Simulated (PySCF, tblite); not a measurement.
# C₂H₇P: protonation

Wanted: protonation for C₂H₇P (`CPC`).

Programs: tblite 0.8.0 and PySCF 2.14.0, with routines of our own; each step states its level. All values are computed. Atoms count from 0.

### 1 The starting structure

10 atoms, charge 0, multiplicity 1; geometry from: start built from the parent or by distance geometry.

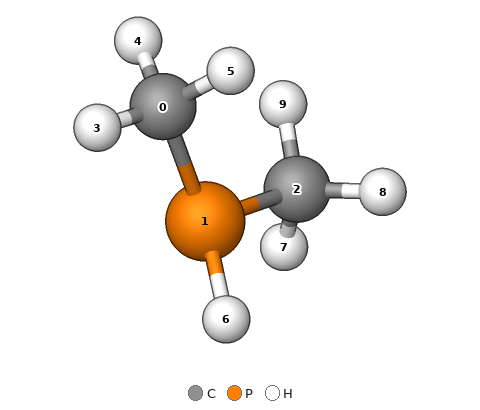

The starting geometry (carbon grey, phosphorus orange, hydrogen white).

### 2 Relaxing the molecule with GFN2-xTB

What the job is given:

```
{"job": {"kind": "relax", "xc": "GFN2-xTB", "basis": "xTB"}, "charge": 0, "multiplicity": 1}
C      1.490400     0.250500    -0.068900
P      0.115400    -0.596000     0.788100
C     -1.511100     0.125300     0.515200
H      2.444300    -0.101400     0.276100
H      1.377500     1.350100     0.135000
H      1.435600     0.159400    -1.185100
H      0.178400    -2.025100     0.805000
H     -2.132100    -0.059500     1.410800
H     -1.972700    -0.316500    -0.410300
H     -1.408000     1.222500     0.317800
```

Started as:

```sh
$ OMP_NUM_THREADS=1 python redox_run.py task.json out
```

The driver reads the jobs from task.json and runs them one after another.

Output:

```text
step      E/eV     max force
  0    -280.32020    4.396
  1    -280.72786    3.421
  2    -281.13597    2.093
  3    -281.26923    1.471
  4    -281.36979    0.872
  5    -281.41947    0.892
  6    -281.48379    0.968
  7    -281.54426    1.015
  8    -281.59490    0.513
  9    -281.62926    0.561
 10    -281.65680    0.439
 11    -281.66729    0.329
 12    -281.67520    0.203
 13    -281.68081    0.204
 14    -281.68506    0.149
 15    -281.68790    0.133
 16    -281.68945    0.108
 17    -281.69091    0.121
 18    -281.69372    0.174
 19    -281.69916    0.283
 20    -281.70711    0.348
 21    -281.71339    0.268
 22    -281.71711    0.123
 23    -281.71892    0.103
 24    -281.72015    0.124
 25    -281.72177    0.116
 26    -281.72282    0.074
 27    -281.72349    0.067
 28    -281.72420    0.093
 29    -281.72549    0.148
 30    -281.72728    0.166
 31    -281.72896    0.117
 32    -281.73007    0.083
 33    -281.73094    0.099
 34    -281.73219    0.113
 35    -281.73450    0.170
 36    -281.73768    0.180
 37    -281.74037    0.130
 38    -281.74193    0.094
 39    -281.74270    0.076
 40    -281.74346    0.090
 41    -281.74424    0.097
 42    -281.74531    0.093
 43    -281.74614    0.094
 44    -281.74674    0.057
 45    -281.74701    0.047
 46    -281.74727    0.033
 47    -281.74737    0.025
 48    -281.74744    0.023
 49    -281.74748    0.022
 50    -281.74752    0.022
 51    -281.74756    0.018
 52    -281.74761    0.025
 53    -281.74764    0.022
 54    -281.74767    0.015
 55    -281.74771    0.016
 56    -281.74775    0.016
 57    -281.74779    0.020
 58    -281.74783    0.022
 59    -281.74790    0.026
 60    -281.74803    0.031
 61    -281.74825    0.037
 62    -281.74852    0.045
 63    -281.74874    0.036
 64    -281.74882    0.017
 65    -281.74884    0.011
 66    -281.74886    0.011
 67    -281.74888    0.009
```

The steps of the relaxation: (not every step is listed)

```tsv
step	energy from step 0 (eV)	largest force (eV/Å)
0	0.0000	4.3957
1	-0.4077	3.4213
2	-0.8158	2.0932
3	-0.9490	1.4707
4	-1.0496	0.8716
5	-1.0993	0.8915
6	-1.1636	0.9679
7	-1.2241	1.0145
8	-1.2747	0.5126
13	-1.3606	0.2045
18	-1.3735	0.1739
23	-1.3987	0.1030
28	-1.4040	0.0930
33	-1.4107	0.0994
38	-1.4217	0.0940
43	-1.4259	0.0938
48	-1.4272	0.0228
53	-1.4274	0.0217
58	-1.4276	0.0221
62	-1.4283	0.0454
63	-1.4285	0.0359
64	-1.4286	0.0168
65	-1.4286	0.0114
66	-1.4287	0.0108
67	-1.4287	0.0085
```

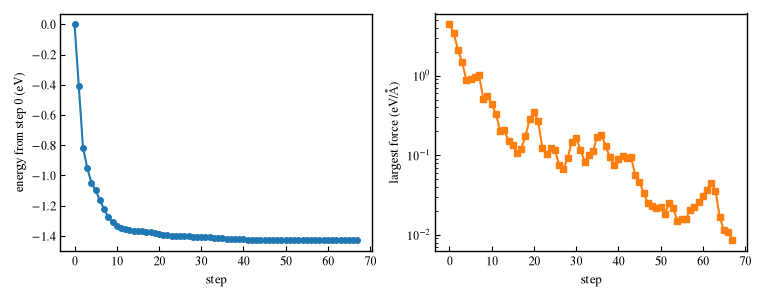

Energy and force, step by step.

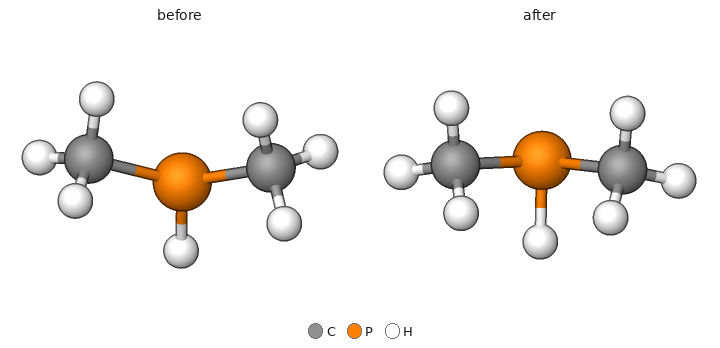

Before and after, at one scale.

Close pairs (by a distance rule), those that changed most:

```tsv
bond	before (Å)	after (Å)	change (Å)
P1–C2	1.800	1.853	+0.053
C2–H8	1.125	1.089	-0.036
C0–H4	1.124	1.089	-0.035
C0–H5	1.121	1.089	-0.033
C2–H9	1.120	1.089	-0.030
P1–H6	1.431	1.403	-0.028
C0–P1	1.828	1.852	+0.024
C2–H7	1.105	1.088	-0.018
```

The end geometry stands in the next job.

### 3 Vibrational analysis with GFN2-xTB

What the job is given:

```
{"job": {"kind": "ir", "xc": "GFN2-xTB", "basis": "xTB"}, "charge": 0, "multiplicity": 1}
C      1.360524     0.214309    -0.067607
P      0.220491    -0.422217     1.246305
C     -1.383479     0.135918     0.506008
H      2.351882    -0.203479     0.093211
H      1.426324     1.298261     0.016887
H      1.010243    -0.049422    -1.064013
H      0.150431    -1.726850     0.736061
H     -2.203917    -0.334058     1.044047
H     -1.446064    -0.118609    -0.550668
H     -1.468669     1.215456     0.623477
```

Output:

```text
mode    cm-1     km/mol
  1     170.2      0.01
  2     189.8      0.56
  3     274.9      0.07
  4     703.2     13.10
  5     728.3      3.06
  6     751.5     32.91
  7     755.3      0.36
  8     828.5      5.90
  9     942.0     34.86
 10     977.0     22.81
 11    1003.6     22.31
 12    1322.4      0.60
 13    1322.5      1.32
 14    1442.3      0.93
 15    1452.0      2.52
 16    1454.9      5.51
 17    1462.7      3.83
 18    2241.5    228.59
 19    2993.8      1.62
 20    2997.9     18.46
 21    3003.8      0.74
 22    3008.0     22.63
 23    3021.7     10.32
 24    3024.0     13.27
ZPE 215.757  H(298)-E 231.647  G(298)-E 144.329 kJ/mol  S 292.86 J/(mol K)
```

Which atoms move in the most intense modes:

```tsv
cm⁻¹	km/mol	atoms
752	32.9	P1 28 %, C0 26 %, C2 26 %
942	34.9	H7 18 %, H3 18 %, H8 13 %, H5 13 %
977	22.8	H6 47 %
1004	22.3	H6 39 %
2242	228.6	H6 97 %
2998	18.5	H5 55 %, H8 37 %
3008	22.6	H4 49 %, H9 44 %
3024	13.3	H3 74 %, H7 17 %
```

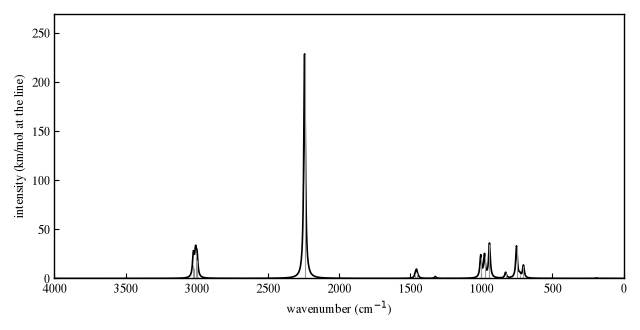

The infrared spectrum from these modes, unscaled. Lines are broadened to a width of 14 cm⁻¹ (Lorentzian).

### 4 Optimising the geometry at PBE0-D3(BJ)/def2-SVP

The job, as its differences from that of step 3:

```diff
@@ -1,2 +1,2 @@
-{"job": {"kind": "ir", "xc": "GFN2-xTB", "basis": "xTB"}, "charge": 0, "multiplicity": 1}
+{"job": {"xc": "PBE0", "basis": "def2-SVP", "d3": "d3bj", "grid": 1, "kind": "geom"}, "charge": 0, "multiplicity": 1}
 C      1.360524     0.214309    -0.067607
```

Output:

```text
step   0  E = -421.38146095  max force = 0.012386
step   1  E = -421.38272912  max force = 0.002757
step   2  E = -421.38276769  max force = 0.000223
step   3  E = -421.38276999  max force = 0.000110
optimisation converged
```

Run time: 5.6 s. Hardware: 1 thread of Arm Neoverse V2, shared host.

The steps of the relaxation:

```tsv
step	energy from step 0 (eV)	largest force component (eV/Å)
0	0.0000	0.6369
1	-0.0345	0.1418
2	-0.0356	0.0115
3	-0.0356	0.0057
```

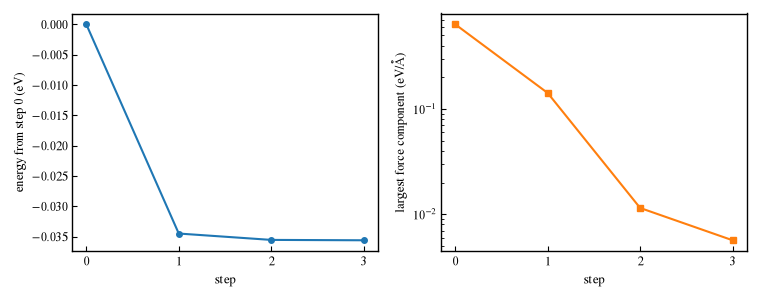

Energy and force, step by step.

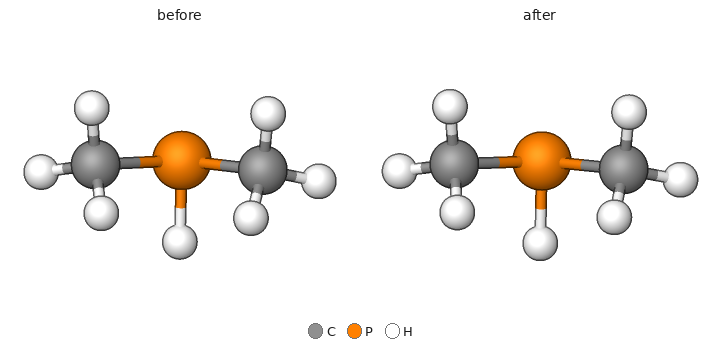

Before and after, at one scale.

Close pairs (by a distance rule), those that changed most:

```tsv
bond	before (Å)	after (Å)	change (Å)
P1–H6	1.403	1.430	+0.028
C0–H3	1.088	1.100	+0.013
C2–H7	1.088	1.100	+0.012
C0–H5	1.089	1.101	+0.012
C2–H8	1.089	1.101	+0.012
C0–H4	1.089	1.101	+0.012
C2–H9	1.089	1.101	+0.012
C0–P1	1.852	1.854	+0.002
```

The next job starts from the end point, and lists it.

```tsv
at the end point	value
point group (found at 0.08 Å tolerance)	Cs
rotational constants (GHz, main isotopes)	15.978, 6.947, 5.366
dipole moment (D)	1.30
```

### 5 Harmonic vibrations (C2H7P): PBE0-D3(BJ)/def2-SVP

What the job is given:

```
{"job": {"xc": "PBE0", "basis": "def2-SVP", "d3": "d3bj", "grid": 2, "kind": "hessian"}, "charge": 0, "multiplicity": 1}
C      1.380237     0.206434    -0.068172
P      0.210781    -0.429103     1.222814
C     -1.401194     0.141158     0.505297
H      2.382321    -0.212209     0.108456
H      1.457722     1.300214     0.029686
H      1.068862    -0.034051    -1.096242
H      0.144752    -1.776814     0.748322
H     -2.231410    -0.321867     1.059388
H     -1.510809    -0.093882    -0.564483
H     -1.483746     1.230988     0.637072
```

Output:

```text
coarse grid: 8136 points
cycle   1  E = -421.3108477304  dE = -7.830e-02  |g| = 2.892e-01  |ddm| = 2.841e+00
cycle   2  E = -421.3058278214  dE =  5.020e-03  |g| = 3.242e-01  |ddm| = 6.608e-01
cycle   3  E = -421.3341504706  dE = -2.832e-02  |g| = 2.114e-02  |ddm| = 3.018e-01
cycle   4  E = -421.3342910794  dE = -1.406e-04  |g| = 6.548e-03  |ddm| = 4.906e-02
cycle   5  E = -421.3343059369  dE = -1.486e-05  |g| = 1.091e-03  |ddm| = 1.473e-02
cycle   6  E = -421.3343062645  dE = -3.276e-07  |g| = 2.346e-04  |ddm| = 1.997e-03
final grid: 71952 points
cycle   7  E = -421.3827562372  dE = -1.175e-05  |g| = 6.206e-03  |ddm| = 2.186e-02
cycle   8  E = -421.3827516582  dE =  4.579e-06  |g| = 7.444e-03  |ddm| = 1.180e-02
cycle   9  E = -421.3827664006  dE = -1.474e-05  |g| = 2.264e-04  |ddm| = 6.699e-03
cycle  10  E = -421.3827664184  dE = -1.786e-08  |g| = 4.743e-05  |ddm| = 4.072e-04
cycle  11  E = -421.3827664191  dE = -6.867e-10  |g| = 1.401e-05  |ddm| = 8.478e-05
cycle  12  E = -421.3827664192  dE = -5.912e-11  |g| = 2.521e-06  |ddm| = 2.505e-05
converged SCF energy = -421.3827664192

mode    cm-1
  1     187.8
  2     197.4
  3     261.0
  4     672.5
  5     707.6
  6     725.1
  7     734.4
  8     822.1
  9     960.0
 10    1008.7
 11    1024.3
 12    1291.0
 13    1308.0
 14    1433.8
 15    1439.3
 16    1447.7
 17    1448.3
 18    2382.7
 19    3053.6
 20    3055.9
 21    3161.2
 22    3163.4
 23    3168.2
 24    3169.1
ZPE 220.251  H(298)-E 236.165  G(298)-E 148.884 kJ/mol  S 292.74 J/(mol K)
```

It took 55 s on 1 thread of Arm Neoverse V2, shared host; peak memory 1.2 GiB.

Zero-point energy 220.25 kJ/mol (xTB gave 215.76).

### 6 Single point (C2H7P): wB97X-D3(BJ)/def2-TZVP

Geometry: PBE0-D3(BJ)/def2-SVP.

The job, as its differences from that of step 5:

```diff
@@ -1,2 +1,2 @@
-{"job": {"xc": "PBE0", "basis": "def2-SVP", "d3": "d3bj", "grid": 2, "kind": "hessian"}, "charge": 0, "multiplicity": 1}
+{"job": {"kind": "sp", "xc": "wB97X", "basis": "def2-TZVP", "d3": "d3bj", "grid": 2}, "charge": 0, "multiplicity": 1}
 C      1.380237     0.206434    -0.068172
```

Output:

```text
coarse grid: 8136 points
cycle   1  E = -421.8839650779  dE = -1.775e-02  |g| = 1.874e-01  |ddm| = 2.064e+00
cycle   2  E = -421.8938704564  dE = -9.905e-03  |g| = 6.944e-02  |ddm| = 1.952e-01
cycle   3  E = -421.8950107659  dE = -1.140e-03  |g| = 2.785e-02  |ddm| = 5.904e-02
cycle   4  E = -421.8952387984  dE = -2.280e-04  |g| = 5.802e-03  |ddm| = 2.971e-02
cycle   5  E = -421.8952545846  dE = -1.579e-05  |g| = 1.311e-03  |ddm| = 9.832e-03
cycle   6  E = -421.8952556687  dE = -1.084e-06  |g| = 3.541e-04  |ddm| = 3.983e-03
final grid: 71952 points
cycle   7  E = -421.8895431184  dE = -2.403e-05  |g| = 2.342e-03  |ddm| = 1.865e-02
cycle   8  E = -421.8895439279  dE = -8.094e-07  |g| = 1.650e-03  |ddm| = 2.579e-03
cycle   9  E = -421.8895445324  dE = -6.045e-07  |g| = 1.538e-04  |ddm| = 1.018e-03
cycle  10  E = -421.8895445450  dE = -1.256e-08  |g| = 4.492e-05  |ddm| = 3.023e-04
cycle  11  E = -421.8895445460  dE = -1.090e-09  |g| = 1.608e-05  |ddm| = 8.762e-05
converged SCF energy = -421.8895445460
```

Run time: 5.2 s. Hardware: 1 thread of Arm Neoverse V2, shared host; peak memory 0.56 GiB.

The fields below are evaluated on a grid from the run's orbitals.

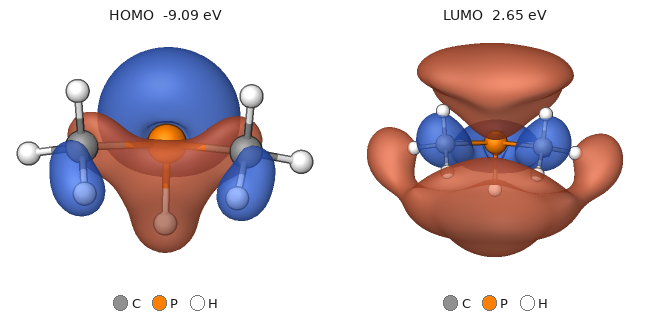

wB97X/def2-TZVP orbitals near the gap, drawn at the value that encloses 70 % of each; the two colours are the two signs.

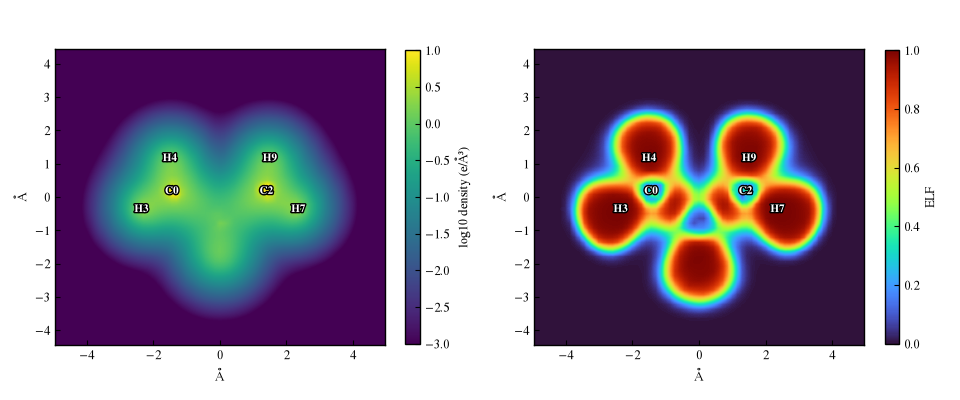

Density (left) and ELF (right) in a plane through or near 6 of the atoms.

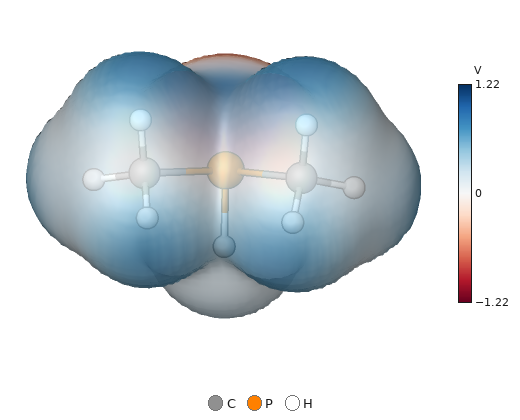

The potential that a unit positive charge feels on the 0.002 e/bohr³ surface, from -1.22 V near P1 to 0.79 V near H4.

### 7 Relaxing the molecule with GFN2-xTB

This step treats C2H8P+, `C[PH2+]C`.

What the job is given:

```
{"job": {"kind": "relax", "xc": "GFN2-xTB", "basis": "xTB"}, "charge": 1, "multiplicity": 1}
C      1.396500     0.200300    -0.073500
P      0.200100    -0.420400     1.199800
C     -1.383700     0.133500     0.508500
H      2.379800    -0.197600     0.087900
H      1.454500     1.296400     0.041000
H      1.057900    -0.035800    -1.105000
H      0.145200    -1.771000     0.737300
H     -2.220000    -0.312900     1.064400
H     -1.501800    -0.100700    -0.565700
H     -1.493100     1.228300     0.642400
H      0.537300    -0.336000     2.572200
```

Output:

```text
step      E/eV     max force
  0    -283.65661    3.063
  1    -283.82893    1.403
  2    -283.93978    1.363
  3    -284.01105    1.167
  4    -284.08471    0.500
  5    -284.09540    0.314
  6    -284.10468    0.355
  7    -284.11407    0.496
  8    -284.12817    0.452
  9    -284.13918    0.316
 10    -284.14901    0.238
 11    -284.15642    0.261
 12    -284.16198    0.247
 13    -284.16586    0.165
 14    -284.16814    0.117
 15    -284.16982    0.137
 16    -284.17097    0.121
 17    -284.17152    0.055
 18    -284.17188    0.059
 19    -284.17238    0.085
 20    -284.17325    0.149
 21    -284.17446    0.165
 22    -284.17549    0.098
 23    -284.17600    0.057
 24    -284.17634    0.065
 25    -284.17680    0.101
 26    -284.17741    0.113
 27    -284.17792    0.069
 28    -284.17816    0.033
 29    -284.17826    0.024
 30    -284.17832    0.029
 31    -284.17838    0.022
 32    -284.17841    0.009
```

Step by step:

```tsv
step	energy from step 0 (eV)	largest force (eV/Å)
0	0.0000	3.0635
1	-0.1723	1.4031
2	-0.2832	1.3626
3	-0.3544	1.1675
4	-0.4281	0.4995
5	-0.4388	0.3138
6	-0.4481	0.3547
7	-0.4575	0.4962
8	-0.4716	0.4521
9	-0.4826	0.3159
10	-0.4924	0.2385
11	-0.4998	0.2615
12	-0.5054	0.2466
13	-0.5093	0.1647
14	-0.5115	0.1169
15	-0.5132	0.1368
16	-0.5144	0.1211
17	-0.5149	0.0554
18	-0.5153	0.0594
19	-0.5158	0.0848
20	-0.5166	0.1489
21	-0.5179	0.1650
22	-0.5189	0.0977
23	-0.5194	0.0570
24	-0.5197	0.0653
25	-0.5202	0.1014
26	-0.5208	0.1127
27	-0.5213	0.0689
28	-0.5215	0.0333
29	-0.5217	0.0241
30	-0.5217	0.0293
31	-0.5218	0.0222
32	-0.5218	0.0088
```

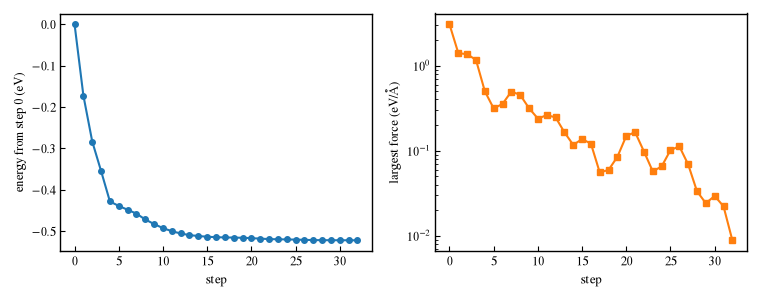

Energy and largest force along the relaxation.

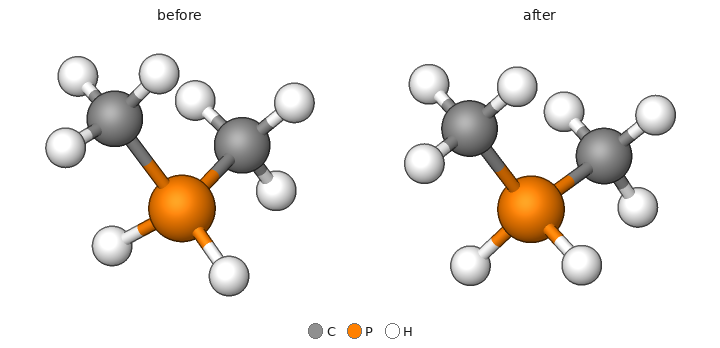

Before and after, at one scale.

Distances of close pairs at the start and the end, largest changes first:

```tsv
bond	before (Å)	after (Å)	change (Å)
C0–P1	1.854	1.800	-0.054
P1–H6	1.429	1.376	-0.053
P1–H10	1.416	1.376	-0.040
C0–H5	1.111	1.092	-0.019
C0–H3	1.073	1.091	+0.018
C2–H9	1.108	1.092	-0.016
P1–C2	1.815	1.800	-0.015
C2–H8	1.106	1.092	-0.014
```

The final coordinates are the input of the step that follows.

### 8 Vibrational analysis with GFN2-xTB

What the job is given:

```
{"job": {"kind": "ir", "xc": "GFN2-xTB", "basis": "xTB"}, "charge": 1, "multiplicity": 1}
C      1.466616     0.213237    -0.070529
P      0.169288    -0.483040     0.964704
C     -1.468201     0.139256     0.550307
H      2.433616    -0.219670     0.189802
H      1.513861     1.295096     0.068736
H      1.255763     0.002556    -1.120836
H      0.180320    -1.854283     0.856168
H     -2.225634    -0.335946     1.175762
H     -1.689875    -0.073684    -0.497529
H     -1.506628     1.219389     0.706036
H      0.443435    -0.218745     2.286652
```

Output:

```text
mode    cm-1     km/mol
  1     157.2      0.00
  2     184.1      0.10
  3     222.7      0.07
  4     513.3      0.64
  5     681.1      0.00
  6     733.0      6.72
  7     743.0      0.24
  8     820.7     10.11
  9     923.2     62.82
 10     925.0     60.08
 11     938.4      0.11
 12     945.9    128.16
 13    1025.0     22.64
 14    1315.3     17.46
 15    1324.0     55.13
 16    1376.6      7.12
 17    1377.6      0.13
 18    1386.7     39.47
 19    1386.8     21.94
 20    2424.1     32.05
 21    2455.2     54.55
 22    2983.5     10.31
 23    2984.0      1.76
 24    2985.5     12.40
 25    2986.9      8.45
 26    2993.9     12.77
 27    2996.0     19.10
ZPE 237.990  H(298)-E 254.795  G(298)-E 165.799 kJ/mol  S 298.49 J/(mol K)
```

The strongest bands and the atoms that carry them (share of the mass-weighted mode):

```tsv
cm⁻¹	km/mol	atoms
923	62.8	H3 19 %, H7 18 %, C0 11 %, C2 11 %
925	60.1	H5 17 %, H8 16 %, H4 14 %, H9 13 %
946	128.2	H10 21 %, P1 21 %, H6 19 %, H7 11 %
1025	22.6	H10 48 %, H6 48 %
1324	55.1	H7 14 %, H3 14 %, H8 14 %, H9 14 %
1387	39.5	H7 27 %, H3 25 %, H9 12 %, H4 11 %
2424	32.0	H10 50 %, H6 48 %
2455	54.5	H6 49 %, H10 47 %
```

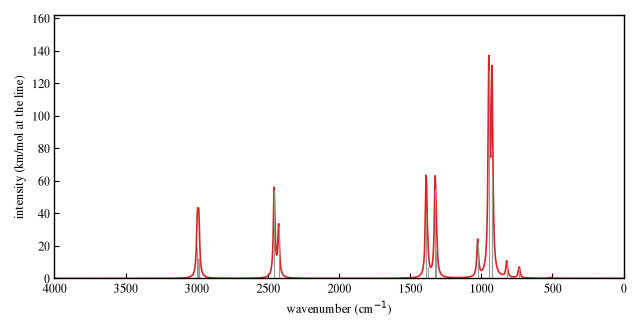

The infrared spectrum from these modes, unscaled. Lines are broadened to a width of 14 cm⁻¹ (Lorentzian).

(Continued in part 2 of 2.)
